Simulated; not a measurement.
# Simulated STM of H2O on Rh(111), top site

Aim: Tersoff-Hamann images and vacuum spectra of H2O on Rh(111), top site.

Method: plane-wave DFT, PBE-D3(BJ), built-in PAW, in the first sound run; inputs show where later runs differ.

**1. Starting point**

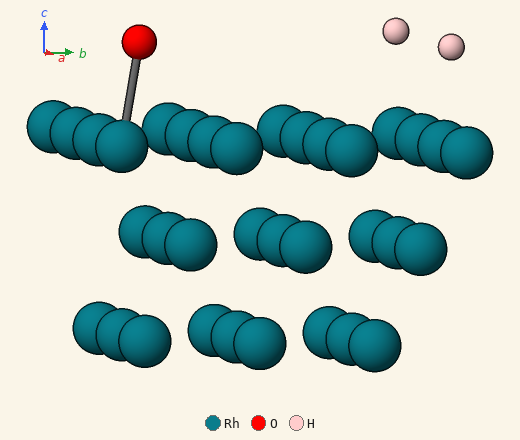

The starting structure, seen from the side, with the c axis up (rhodium blue, oxygen red, hydrogen pink). Bonds to atoms that aren't drawn are left out. Some periodic images of atoms are drawn too.

The cell holds 30 atoms: 27 Rh, 1 O and 2 H. Its edges and angles: a = 8.061 Å, b = 8.061 Å, c = 23.688 Å, α = 90.0°, β = 90.0°, γ = 60.0°. Vacuum lies along c.

**2. Relaxation**

The structure is relaxed first, because levels and dipoles at a surface follow the positions of the outer atoms.

input.yaml

```yaml
crystal:
  lattice:
    - [8.0610173055, 0.0, 0.0]
    - [4.0305086528, 6.9810457669, 0.0]
    - [0.0, 0.0, 23.6878620458]
  atoms:
    - { symbol: Rh, position: [0.11111111, 0.11111111, 0.3588335656] }
    - { symbol: Rh, position: [0.11111111, 0.44444444, 0.3588335656] }
    - { symbol: Rh, position: [0.11111111, 0.77777778, 0.3588335656] }
    - { symbol: Rh, position: [0.44444444, 0.11111111, 0.3588335656] }
    - { symbol: Rh, position: [0.44444444, 0.44444444, 0.3588335656] }
    - { symbol: Rh, position: [0.44444444, 0.77777778, 0.3588335656] }
    - { symbol: Rh, position: [0.77777778, 0.11111111, 0.3588335656] }
    - { symbol: Rh, position: [0.77777778, 0.44444444, 0.3588335656] }
    - { symbol: Rh, position: [0.77777778, 0.77777778, 0.3588335656] }
    - { symbol: Rh, position: [0.22222222, 0.22222222, 0.4514519294] }
    - { symbol: Rh, position: [0.22222222, 0.55555556, 0.4514519294] }
    - { symbol: Rh, position: [0.22222222, 0.88888889, 0.4514519294] }
    - { symbol: Rh, position: [0.55555556, 0.22222222, 0.4514519294] }
    - { symbol: Rh, position: [0.55555556, 0.55555556, 0.4514519294] }
    - { symbol: Rh, position: [0.55555556, 0.88888889, 0.4514519294] }
    - { symbol: Rh, position: [0.88888889, 0.22222222, 0.4514519294] }
    - { symbol: Rh, position: [0.88888889, 0.55555556, 0.4514519294] }
    - { symbol: Rh, position: [0.88888889, 0.88888889, 0.4514519294] }
    - { symbol: Rh, position: [0.0, 0.0, 0.5440702931] }
    - { symbol: Rh, position: [0.0, 0.33333333, 0.5440702931] }
    - { symbol: Rh, position: [0.0, 0.66666667, 0.5440702931] }
    - { symbol: Rh, position: [0.33333333, 0.0, 0.5440702931] }
    - { symbol: Rh, position: [0.33333333, 0.33333333, 0.5440702931] }
    - { symbol: Rh, position: [0.33333333, 0.66666667, 0.5440702931] }
    - { symbol: Rh, position: [0.66666667, 0.0, 0.5440702931] }
    - { symbol: Rh, position: [0.66666667, 0.33333333, 0.5440702931] }
    - { symbol: Rh, position: [0.66666667, 0.66666667, 0.5440702931] }
    - { symbol: O, position: [0.9715272363, 0.0569455274, 0.6411664344] }
    - { symbol: H, position: [0.1089190963, 0.9715272363, 0.6411664344] }
    - { symbol: H, position: [0.9195536674, 0.9715272363, 0.6411664344] }
kpoints:
  mp_grid: { grid: [4, 4, 1] }
hamiltonian:
  xc: pbe
  dispersion: d3bj
scf:
  occupations: { method: fermi_dirac, width: 0.1 }
  convergence: { dr2_threshold: 1.0e-08 }
efield:
  axis: 3
  dipole_correction: true
  ramp_position: 0.97
  ramp_width: 0.06
relax:
  f_tol: 0.015
  max_steps: 90
  constraints: [{ sites: [0, 1, 2, 3, 4, 5, 6, 7, 8] }]
output:
  write_potential: true
  write_density: true
  volumetric_format: npy
```

Command:

```bash
> dft run input.yaml --threads 4 --pin off --max-ram 12288MiB --backend cpu --events-out ev --progress --plain --runs-dir out
```

Numbers of over 12 decimals in the logs are rounded to 6 here.

What it wrote:

```text
Engine: dft, x86_64-unknown-linux-gnu
Pseudopotentials: kind: paw
Pseudopotential: Rh, paw, valence charge 17, recommended cutoff 420 eV (normal), Rh.paw
Pseudopotential: O, paw, valence charge 6, recommended cutoff 420 eV (normal), O.paw
Pseudopotential: H, paw, valence charge 1, recommended cutoff 420 eV (normal), H.paw
Functional definition: PBE
  parameter kappa = 0.804
  parameter beta = 0.066725
  exchange = pbe_x(kappa = kappa, mu = beta*pi^2/3)
  correlation = pbe_c(beta = beta)
Crystal: 30 atoms, lattice volume = 1333.019 Å³
Basis set: ecut = 420 eV, 26089 PW (Γ), exchange–correlation on 108×108×320 points (8 copies of the dense FFT grid, shifted against one another)
Bands: 281, of which v1, the nominal top of the filled ones, is band 234 counted from 1 (233 counted from 0)
Symmetry: 2 space group operations
Space group: Cm (ITA 8), of the structure as read, at distance tolerance 1.1e-4 Å
k-points: 7 of 16 (time reversal used)
Non-local potential: Rh, projectors of the file, l = 0: 3, l = 1: 2, l = 2: 2, l = 3: 1
Non-local potential: O, projectors of the file, l = 0: 2, l = 1: 2, l = 2: 1
Non-local potential: H, projectors of the file, l = 0: 2, l = 1: 1
PAW form: soft (Blöchl's): semilocal exchange-correlation on the pseudo side does not see the compensation charge
PAW one-centre angular grid: Rh, 590 points (default); XC on 64 Gauss nodes
PAW one-centre angular grid: O, 110 points (default); XC on 64 Gauss nodes
PAW one-centre angular grid: H, 110 points (default); XC on 64 Gauss nodes
Initial density: superposition of atomic densities (neutral atoms: chi_scale 0, normalization atom), corrected by the library's trained network
Initial wavefunctions: pseudopotential atomic-orbital guess
Functional: x = pbe(κ = 0.804, μ = 0.219515), c = pbe(β = 0.066725)
SCF iter   1: F=—  HF=-173475.601960 eV  |F-HF|=—  |Δ(HF+E_count)|=         —  Δρ=7.06e-3  dr2=3.96e0  ethr=1.77e-3  p=0.214 e·Å  D=2.90e-2 V/Å  ΔV_dip=-0.69 eV  dr2_dipole=9.74e-1  V_vac-E_F(+/−)=4.27/4.96 eV  ⟨swp⟩=7.6  Hψ=8310  notcnv=0  defer=30
efield: sawtooth ramp at fractional position 0.9700 (set: `efield.ramp_position`, or a place that a band, a saddle search or an elastic batch's reference lends), width 0.0600; the density the first Hamiltonian is built on has a dipole p = 0.214 e·Å; the dipole correction subtracts the counter field D = 2.90e-2 V/Å, which shifts the + side's vacuum level by -0.69 eV against the − side's; the planar-averaged density in the ramp window peaks in size at 9.1e-6 e/Å³
preconditioner: auto → LDOS  [metal: Δε(μ)=0.022 eV  Ē_g=5.367 eV  σ=0.100 eV  W_gap=0.06  n_scr=250 (ndim 8)  ℏωp=16.1 eV  f_vac=0.645  D(μ)=48.92/eV (n_scr^D=384)  β→1.0]
SCF iter   2: F=—  HF=-173475.534534 eV  |F-HF|=—  |Δ(HF+E_count)|=   6.74e-2  Δρ=2.93e-3  dr2=6.63e-2  ethr=8.47e-4  p=0.164 e·Å  D=2.23e-2 V/Å  ΔV_dip=-0.53 eV  dr2_dipole=7.40e-4  V_vac-E_F(+/−)=4.57/5.10 eV  ⟨swp⟩=2.4  Hψ=2350  notcnv=0  defer=79
SCF iter   3: F=—  HF=-173475.538648 eV  |F-HF|=—  |Δ(HF+E_count)|=   4.11e-3  Δρ=1.74e-3  dr2=8.32e-2  ethr=1.42e-5  p=0.163 e·Å  D=2.21e-2 V/Å  ΔV_dip=-0.52 eV  dr2_dipole=6.78e-4  V_vac-E_F(+/−)=4.59/5.11 eV  ⟨swp⟩=3.0  Hψ=4508  notcnv=0  defer=79
SCF iter   4: F=—  HF=-173475.529739 eV  |F-HF|=—  |Δ(HF+E_count)|=   8.91e-3  Δρ=5.07e-4  dr2=4.71e-3  ethr=1.42e-5  p=0.156 e·Å  D=2.12e-2 V/Å  ΔV_dip=-0.50 eV  dr2_dipole=6.21e-5  V_vac-E_F(+/−)=4.61/5.11 eV  ⟨swp⟩=2.1  Hψ=2740  notcnv=0  defer=79
SCF iter   5: F=—  HF=-173475.530087 eV  |F-HF|=—  |Δ(HF+E_count)|=   3.49e-4  Δρ=2.19e-4  dr2=1.55e-3  ethr=1.01e-6  p=0.154 e·Å  D=2.09e-2 V/Å  ΔV_dip=-0.50 eV  dr2_dipole=3.03e-5  V_vac-E_F(+/−)=4.61/5.11 eV  ⟨swp⟩=3.3  Hψ=4582  notcnv=0  defer=79
SCF iter   6: F=—  HF=-173475.530008 eV  |F-HF|=—  |Δ(HF+E_count)|=   7.93e-5  Δρ=5.95e-5  dr2=1.30e-4  ethr=3.31e-7  p=0.153 e·Å  D=2.08e-2 V/Å  ΔV_dip=-0.49 eV  dr2_dipole=1.85e-6  V_vac-E_F(+/−)=4.62/5.11 eV  ⟨swp⟩=2.0  Hψ=2567  notcnv=0  defer=79
SCF iter   7: F=—  HF=-173475.530013 eV  |F-HF|=—  |Δ(HF+E_count)|=   4.62e-6  Δρ=1.96e-5  dr2=1.02e-5  ethr=2.78e-8  p=0.153 e·Å  D=2.08e-2 V/Å  ΔV_dip=-0.49 eV  dr2_dipole=6.69e-7  V_vac-E_F(+/−)=4.62/5.11 eV  ⟨swp⟩=2.0  Hψ=2792  notcnv=0  defer=79
SCF iter   8: F=—  HF=-173475.531229 eV  |F-HF|=—  |Δ(HF+E_count)|=   1.22e-3  Δρ=7.24e-6  dr2=8.15e-7  ethr=2.18e-9  p=0.153 e·Å  D=2.08e-2 V/Å  ΔV_dip=-0.49 eV  dr2_dipole=2.00e-10  V_vac-E_F(+/−)=4.62/5.11 eV  ⟨swp⟩=2.3  Hψ=2957  notcnv=0  defer=74
SCF iter   9: F=—  HF=-173475.531232 eV  |F-HF|=—  |Δ(HF+E_count)|=   3.58e-6  Δρ=2.40e-6  dr2=1.05e-7  ethr=1.74e-10  p=0.153 e·Å  D=2.08e-2 V/Å  ΔV_dip=-0.49 eV  dr2_dipole=4.36e-11  V_vac-E_F(+/−)=4.62/5.11 eV  ⟨swp⟩=2.0  Hψ=2984  notcnv=0  defer=74
SCF iter  10: F=—  HF=-173475.531233 eV  |F-HF|=—  |Δ(HF+E_count)|=   6.15e-7  Δρ=8.95e-7  dr2=2.07e-8  ethr=2.25e-11  p=0.153 e·Å  D=2.08e-2 V/Å  ΔV_dip=-0.49 eV  dr2_dipole=3.37e-10  V_vac-E_F(+/−)=4.62/5.11 eV  ⟨swp⟩=2.0  Hψ=2821  notcnv=0  defer=74
SCF iter  11: F=-173475.531233 eV  HF=-173475.531233 eV  |F-HF|=3.88e-8  |Δ(HF+E_count)|=   1.98e-7  Δρ=3.20e-7  dr2=1.39e-9  ethr=2.14e-12  p=0.153 e·Å  D=2.08e-2 V/Å  ΔV_dip=-0.49 eV  dr2_dipole=2.29e-12  V_vac-E_F(+/−)=4.62/5.11 eV  ⟨swp⟩=8.7  Hψ=12500  notcnv=0
SCF 1 converged in 11 iterations: F = -173475.531233 eV  dr2 = 1.39e-9
  greatest PAW one-centre occupation: 1.000 electrons in one spin orbital (limit 2), on the Rh atom at site 17 (counted from 0), in its partial waves of l = 0
relax step   1: F+E_penalty+E_count = -173475.53123306 eV  Δ(F+E_penalty+E_count) = +0.000e0 eV  max|allowed force component| = 5.720e-1 eV/Å  Δτ_max = 0.0000 Å  (11 SCF iters, accepted)
Initial density: handed on by an earlier stage of this run
Initial wavefunctions: those handed on with the density
iter 1 solved again at ethr=1.76e-3 eV; its pass at ethr=3.10e-3 eV (dr2=8.20e0 eV) is discarded
SCF iter   1: F=—  HF=-173475.930925 eV  |F-HF|=—  |Δ(HF+E_count)|=         —  Δρ=1.47e-2  dr2=8.16e0  ethr=1.76e-3  p=0.153 e·Å  D=2.08e-2 V/Å  ΔV_dip=-0.49 eV  dr2_dipole=1.78e0  V_vac-E_F(+/−)=4.58/5.07 eV  ⟨swp⟩=1.1  Hψ=7527  notcnv=0  defer=64
[...]
SCF iter   4: F=—  HF=-173475.821374 eV  |F-HF|=—  |Δ(HF+E_count)|=   1.32e-3  Δρ=7.98e-6  dr2=1.18e-6  ethr=3.13e-9  p=0.198 e·Å  D=2.69e-2 V/Å  ΔV_dip=-0.64 eV  dr2_dipole=4.29e-8  V_vac-E_F(+/−)=4.45/5.08 eV  ⟨swp⟩=3.0  Hψ=3019  notcnv=0  defer=91
SCF iter   5: F=—  HF=-173475.821374 eV  |F-HF|=—  |Δ(HF+E_count)|=   1.46e-9  Δρ=2.59e-6  dr2=1.51e-7  ethr=2.53e-10  p=0.198 e·Å  D=2.69e-2 V/Å  ΔV_dip=-0.64 eV  dr2_dipole=6.50e-9  V_vac-E_F(+/−)=4.45/5.08 eV  ⟨swp⟩=3.0  Hψ=3671  notcnv=0  defer=91
SCF iter   6: F=—  HF=-173475.821374 eV  |F-HF|=—  |Δ(HF+E_count)|=   1.12e-7  Δρ=1.25e-6  dr2=3.98e-8  ethr=3.22e-11  p=0.198 e·Å  D=2.69e-2 V/Å  ΔV_dip=-0.64 eV  dr2_dipole=1.19e-10  V_vac-E_F(+/−)=4.45/5.08 eV  ⟨swp⟩=2.0  Hψ=2834  notcnv=0  defer=91
SCF iter   7: F=-173475.821374 eV  HF=-173475.821374 eV  |F-HF|=1.88e-8  |Δ(HF+E_count)|=   3.78e-8  Δρ=5.16e-7  dr2=7.65e-9  ethr=2.14e-12  p=0.198 e·Å  D=2.69e-2 V/Å  ΔV_dip=-0.64 eV  dr2_dipole=2.35e-10  V_vac-E_F(+/−)=4.45/5.08 eV  ⟨swp⟩=7.4  Hψ=13325  notcnv=0
SCF 7 converged in 7 iterations: F = -173475.821374 eV  dr2 = 7.65e-9
relax step   7: F+E_penalty+E_count = -173475.82137431 eV  Δ(F+E_penalty+E_count) = -6.194e-5 eV  max|allowed force component| = 1.207e-2 eV/Å  Δτ_max = 0.0134 Å  (7 SCF iters, accepted)
NSCF: frozen V_eff on 7 k-points
the band table was solved once a step of the walk had ended and its energy, with any forces and stress, was formed, with the checks that follow a solve (8000 applications of the Hamiltonian). They found nothing against the state; the energy, forces and stress were not computed again (output.eigenvalues in the input reference)
WARN: The output density's exchange-correlation potential varies sharply where the density is thin. Do not read a vacuum level from v_tot or v_xc, or from such a field of the output density. On a cell that repeats whose density bears no net charge and no dipole along the vacuum's axis use v_es (v_loc + v_h of the components); under efield.dipole_correction with no amplitude use v_es + v_field, which holds any externa [...]
SCF converged after 7 iterations
Free energy (F): -173475.821374 eV
Harris-Foulkes:  -173475.821374 eV  (|F-HF|=1.88e-8)
Internal energy: -173474.255604 eV  (E = F + TS)
E sigma→0 (E₀):  -173475.038489 eV
Entropy (-TS):   -1.565770 eV (-52.192 meV/atom)
Fermi energy:    2.940142 eV
Dipole field:    D = 0.026934 V/Å  (p = 0.198416 e·Å, saw-weighted, corrected)
Work function:   Φ+ = 4.4457 eV   Φ− = 5.0837 eV
Levels:          The Fermi level and band energies are counted from a zero that moves with the ramp; work functions are not
--- Per-component energies (eV) ---
  E_band       = -11173.589735
  E_kinetic    = 15663.244521
  E_local      = -776195.661758  (includes V_loc(G=0)·N_el)
  E_nonlocal   = 9652.414955
  E_hartree    = 377336.405460
  E_xc         = -6061.354585
  E_vxc        = -7608.328538  (∫ρ·V_xc dr)
  E_paw        = -97015.686770  (= ΣΔE_a)
  E_vpaw       = -7372.079572  (= ΣTr[D̂ρ^β])
  E_aug_tail   = 0.023029  (compensation charges beyond the density's cutoff)
  E_efield     = 0.002672  (sawtooth field / dipole correction)
  E_vefield    = 14.028563  (∫n·V_field dr)
  E_ewald      = 303158.259430
  E_disp       = -11.902560  (pairwise vdW)
  E_smearing   = -1.565770  (= −TS)
  E_closure    = 0.000000  (closes the sum)
  Σ components = -173475.821374   (vs F -173475.821374, Δ=0.00e0)
--- Forces (eV/Å), atoms counted from 1 ---
  atom   1  Rh    -0.02367388     0.00069823     0.05020990
  atom   2  Rh    -0.00740270     0.00517862    -0.04873858
  atom   3  Rh     0.00000000     0.01316625     0.03363646
  atom   4  Rh     0.00000000     0.00384608    -0.02749919
  atom   5  Rh     0.00740270     0.00517862    -0.04873858
  atom   6  Rh    -0.01756880    -0.00067255    -0.00173061
  atom   7  Rh     0.02367388     0.00069823     0.05020990
  atom   8  Rh    -0.00000000    -0.02463945    -0.00662973
  atom   9  Rh     0.01756880    -0.00067255    -0.00173061
  atom  10  Rh     0.00002943    -0.00005120     0.00025257
  atom  11  Rh     0.00000000     0.00035977    -0.00020833
  atom  12  Rh    -0.00015454    -0.00028615     0.00020839
  atom  13  Rh    -0.00002943    -0.00005120     0.00025257
  atom  14  Rh     0.00025648    -0.00029843     0.00030052
  atom  15  Rh     0.00000000     0.00015074     0.00009062
  atom  16  Rh    -0.00000000    -0.00075956    -0.00134555
  atom  17  Rh    -0.00025648    -0.00029843     0.00030052
  atom  18  Rh     0.00015454    -0.00028615     0.00020839
  atom  19  Rh    -0.00000000    -0.00018126     0.00134557
  atom  20  Rh    -0.00002829     0.00012066     0.00118521
  atom  21  Rh    -0.00119514    -0.00046751    -0.00139825
  atom  22  Rh    -0.00021789     0.00062133     0.00011836
  atom  23  Rh    -0.00000000    -0.00085228    -0.00004052
  atom  24  Rh     0.00119514    -0.00046751    -0.00139825
  atom  25  Rh     0.00021789     0.00062133     0.00011836
  atom  26  Rh     0.00002829     0.00012066     0.00118521
  atom  27  Rh    -0.00000000    -0.00045142     0.00020010
  atom  28  O      0.00000000     0.01206987    -0.00236022
  atom  29  H     -0.00228004    -0.00618420     0.00101584
  atom  30  H      0.00228004    -0.00618420     0.00101584
  max |Σ_I F_I| component: 3.59e-5 eV/Å
--- Band table (eV; the first three rows and the last of 7) ---
  k-point 0: bands = [... 230 lower, 2.8488, 2.8534, 2.8789, 2.8913, 2.8996, 2.9016, 2.9358, 2.9385, ... 43 higher]
  k-point 1: bands = [... 230 lower, 2.8016, 2.8534, 2.8709, 2.9134, 2.9645, 3.0623, 3.0718, 3.0810, ... 43 higher]
  k-point 2: bands = [... 230 lower, 2.7126, 2.7628, 2.8332, 2.8382, 3.1187, 3.1410, 3.2103, 3.2119, ... 43 higher]
  k-point 6: bands = [... 230 lower, 2.8262, 2.9214, 2.9649, 3.0176, 3.0284, 3.0588, 3.1244, 3.1801, ... 43 higher]
--- Relaxed structure (7 steps of the walk, 7 accepted, 0 SCFs on fresh bases) ---
  F+E_penalty+E_count = -173475.82137431 eV   max|allowed force component| = 1.207e-2 eV/Å
  atoms:
    - { symbol: Rh, position: [0.111111, 0.111111, 0.358834] }
    - { symbol: Rh, position: [0.111111, 0.444444, 0.358834] }
    - { symbol: Rh, position: [0.111111, 0.777778, 0.358834] }
    - { symbol: Rh, position: [0.444444, 0.111111, 0.358834] }
    - { symbol: Rh, position: [0.444444445, 0.444444, 0.358834] }
    - { symbol: Rh, position: [0.444444, 0.777778, 0.358834] }
    - { symbol: Rh, position: [0.777778, 0.111111, 0.358834] }
    - { symbol: Rh, position: [0.777778, 0.444444, 0.358834] }
    - { symbol: Rh, position: [0.777778, 0.777778, 0.358834] }
    - { symbol: Rh, position: [0.222141, 0.222226, 0.449550] }
    - { symbol: Rh, position: [0.222130, 0.555740, 0.449510] }
    - { symbol: Rh, position: [0.220887, 0.889555, 0.450083] }
    - { symbol: Rh, position: [0.555634, 0.222226, 0.449550] }
    - { symbol: Rh, position: [0.555761, 0.555570, 0.449342] }
    - { symbol: Rh, position: [0.555619, 0.888762, 0.449261] }
    - { symbol: Rh, position: [0.889619, 0.220762, 0.450276] }
    - { symbol: Rh, position: [0.888669, 0.555570, 0.449342] }
    - { symbol: Rh, position: [0.889558, 0.889555, 0.450083] }
    - { symbol: Rh, position: [-0.000835396, 0.00167079, 0.542479] }
    - { symbol: Rh, position: [0.000184302, 0.335095, 0.540207] }
    - { symbol: Rh, position: [0.000154851, 0.665162, 0.540175] }
    - { symbol: Rh, position: [0.335013, 0.000142439, 0.540186] }
    - { symbol: Rh, position: [0.333099, 0.333802, 0.540441] }
    - { symbol: Rh, position: [0.334683, 0.665162, 0.540175] }
    - { symbol: Rh, position: [0.664844, 0.000142439, 0.540186] }
    - { symbol: Rh, position: [0.664720, 0.335095, 0.540207] }
    - { symbol: Rh, position: [0.666507, 0.666987, 0.540417] }
    - { symbol: O, position: [1.008800, -0.017600, 0.639588] }
    - { symbol: H, position: [0.147378, 0.897429, 0.643159] }
    - { symbol: H, position: [0.955193, 0.897429, 0.643159] }
```

Wall time 4.6 min (4 threads of Intel Xeon 6975P-C (Granite Rapids), shared host); peak memory 7 GiB.

This run has no spin polarisation although its electron count is odd.

Relaxation path:

| step | energy less that of the first step (eV) | largest force component (eV/Å) |
| --- | --- | --- |
| 1 | 0.0000 | 0.5720 |
| 2 | -0.2170 | 0.9582 |
| 3 | -0.2741 | 0.3080 |
| 4 | -0.2880 | 0.0812 |
| 5 | -0.2895 | 0.0568 |
| 6 | -0.2901 | 0.0098 |
| 7 | -0.2901 | 0.0121 |

The run keeps the 2 symmetry operations that it works with, so distortions that break them were not tested.

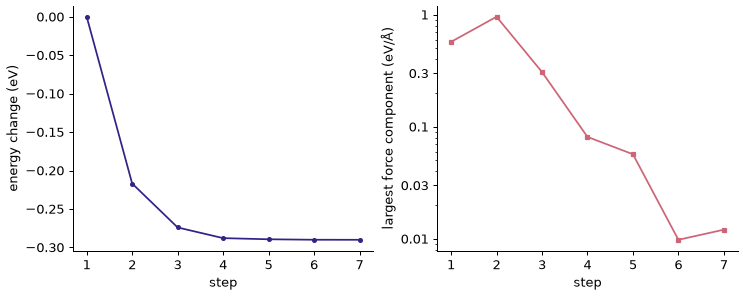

Energy and largest force along the relaxation.

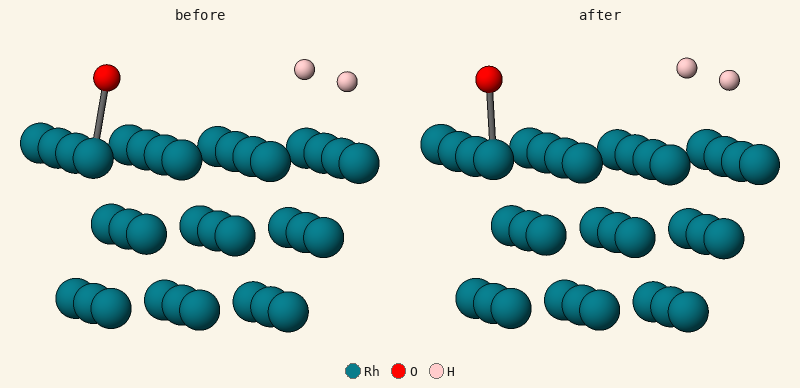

Before and after, at one scale. Bonds to atoms that aren't drawn are left out.

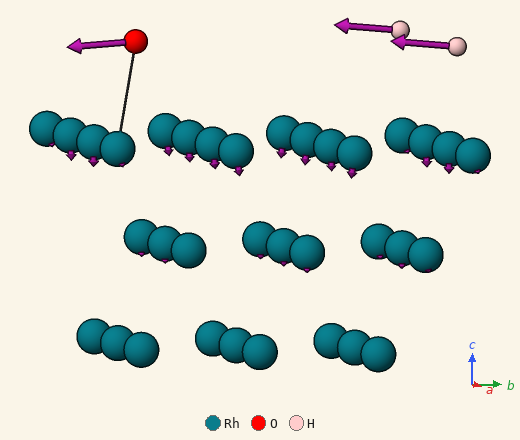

Displacements in the relaxation, exaggerated; the longest in the cell stands for 0.52 Å. Bonds to atoms that aren't drawn are left out. Some periodic images of atoms are drawn too.

The atoms that moved most (Å):

| atom | dx | dy | dz | length |
| --- | --- | --- | --- | --- |
| O28 | 0.000 | -0.520 | -0.037 | 0.522 |
| H29 | 0.011 | -0.517 | 0.047 | 0.520 |
| H30 | -0.011 | -0.517 | 0.047 | 0.520 |
| Rh25 | -0.014 | 0.001 | -0.092 | 0.093 |
| Rh22 | 0.014 | 0.001 | -0.092 | 0.093 |
| Rh24 | 0.005 | -0.011 | -0.092 | 0.093 |
| Rh21 | -0.005 | -0.011 | -0.092 | 0.093 |
| Rh26 | -0.009 | 0.012 | -0.092 | 0.093 |

This step gave:

```yaml
energy_at_zero_smearing: -173475.0385 eV
work_function_upper_face: 4.446 eV
work_function_lower_face: 5.084 eV
dipole_along_the_normal: 0.1984 e·Å
step_between_the_vacuum_levels: -0.6380 eV
```

The relaxation took 7 steps and lowered the energy by 0.29 eV; the largest force on the free atoms ends at 0.012 eV/Å.

The work function of the upper face is 4.45 eV.

(Continued in part 2 of 3.)

[Logs are printed without paths, hosts, clocks, repeated set-up lines and the standing remarks that a program may print on its own settings, such as how far it seeks lower states.]

[Hosts, paths, dates, database ids (printed as entryN), source tags and the programs' standing remarks are cut or masked in the printed files.]
